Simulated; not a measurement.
**C4H5GaN2 (SMILES [CH3][Ga]([C]#N)[CH2]C#N): density, localisation and related maps**

The calculation's input:

```
basis:
  gaussian: {orbitals: def2-SVPD}
crystal:
  periodic: [false, false, false]
  atoms:
    - {symbol: C, position_ang: [-1.843470, 1.580161, -1.189477]}
    - {symbol: C, position_ang: [0.224141, -0.552527, -2.813967]}
    - {symbol: C, position_ang: [0.941929, 0.056695, 0.309670]}
    - {symbol: C, position_ang: [0.545447, 0.785438, 1.491013]}
    - {symbol: Ga, position_ang: [-0.292121, 0.420306, -1.204281]}
    - {symbol: "N", position_ang: [0.539889, -1.138839, -3.772252]}
    - {symbol: "N", position_ang: [0.169496, 1.400979, 2.406205]}
    - {symbol: H, position_ang: [-1.985239, 2.043803, -0.202861]}
    - {symbol: H, position_ang: [-1.728783, 2.370012, -1.949138]}
    - {symbol: H, position_ang: [-2.745033, 1.004573, -1.453931]}
    - {symbol: H, position_ang: [0.952123, -1.030522, 0.501609]}
    - {symbol: H, position_ang: [1.966194, 0.331002, 0.002061]}
hamiltonian: {xc: pbe0}
output: {forces: true, orbitals: {seedname: orbitals}}
```

Command:

```sh
dft run input.yaml --threads 2 --pin off --max-ram 5220MiB --events-out events.jsonl --progress --plain --runs-dir runs
```

Geometry: r2SCAN-D4/def2-SVP.

The calculation used an electronic-structure code, isolated molecule in a Gaussian basis; Kohn-Sham density functional theory, functional PBE0.

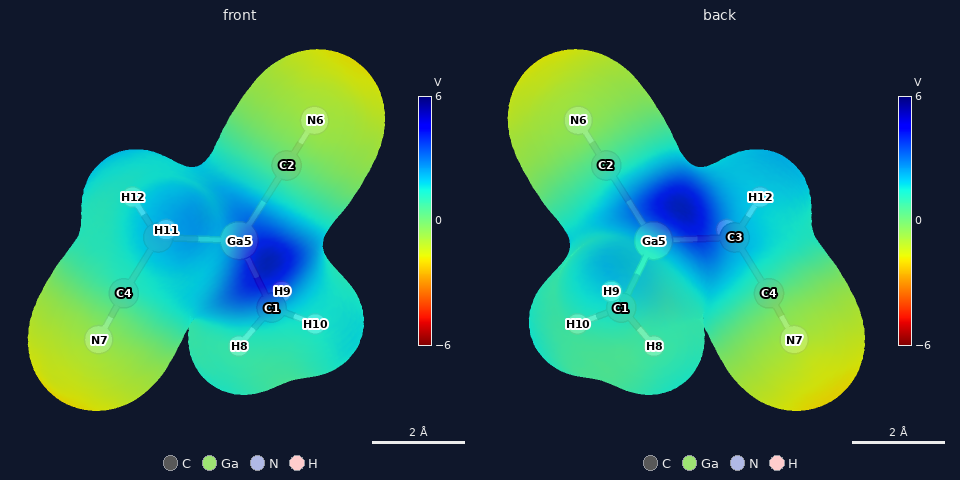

Figure 1. The electrostatic potential painted on the density surface at 0.004 e/bohr³, seen from the front and from behind; red is negative and blue positive.

Which sites attract a positive test charge, and which a negative one?

Answer. A positive charge is drawn to the negative regions and a negative charge to the positive ones. The most negative region (about −1.9 V, or −44 kcal/mol for a unit charge) lies over N7, the most positive (about +5.1 V, or +118 kcal/mol for a unit charge) over Ga5. N7 is a likely acceptor of a hydrogen bond.

How polar is the molecule by this calculation?

Answer. Its dipole moment is 0.77 D.

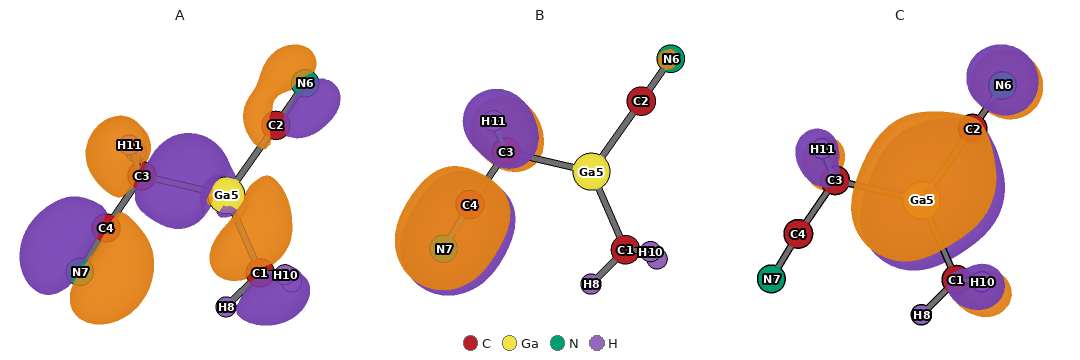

Figure 2. Three frontier orbitals at ±0.08 Å⁻³ᐟ² (orange and purple are the two phases), in no order.

Order the three orbitals by energy and name them.

Answer. B is the HOMO−1 (−9.62 eV). Its weight (Hirshfeld) is mainly on N7 (about 50 %), C4 (about 35 %) and C3 (about 5 %); π-bonding across N7–C4. A is the HOMO (−8.69 eV). It lies mainly on N7 (about 25 %), C3 (about 20 %), Ga5 (about 15 %), C4 (about 15 %) and C1 (about 10 %). C is the LUMO (−2.48 eV). By Hirshfeld shares it lies mainly on Ga5 (about 60 %), C2 (about 10 %) and N6 (about 10 %).

What is the HOMO–LUMO gap?

Answer. 6.21 eV between the orbital energies.

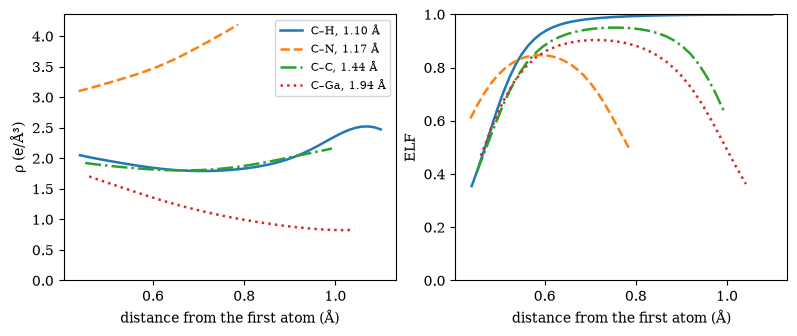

Figure 3. Total electron density and electron localisation function along straight lines between neighbouring atoms. The curves leave out the atomic cores.

Compare the contacts.

Answer. C–H (1.10 Å): ρ is about 1.9 e/Å³ halfway; the ELF climbs to about 1 towards the hydrogen, as it does in any bond to H: a covalent bond by its length.
C–N (1.17 Å): ρ at the midpoint is about 3.4 e/Å³; the ELF peaks at about 0.85 between the atoms; a short, multiple covalent bond.
C–C (1.44 Å): the density is about 1.8 e/Å³ at the midpoint; the ELF peaks at about 0.95 between the atoms (a covalent bond).
C–Ga (1.94 Å): the density is about 0.84 e/Å³ at the midpoint; the ELF peaks at about 0.90 in the valence shell of C, 0.7 Å from its nucleus, and is about 0.60 at the midpoint.

Timing: the run behind this (12 atoms in its input) took 21 s (wall time) on 2 threads of Intel Xeon at 2.5 GHz (Skylake/Cascade Lake). The host was shared with other jobs. The program was a development build.
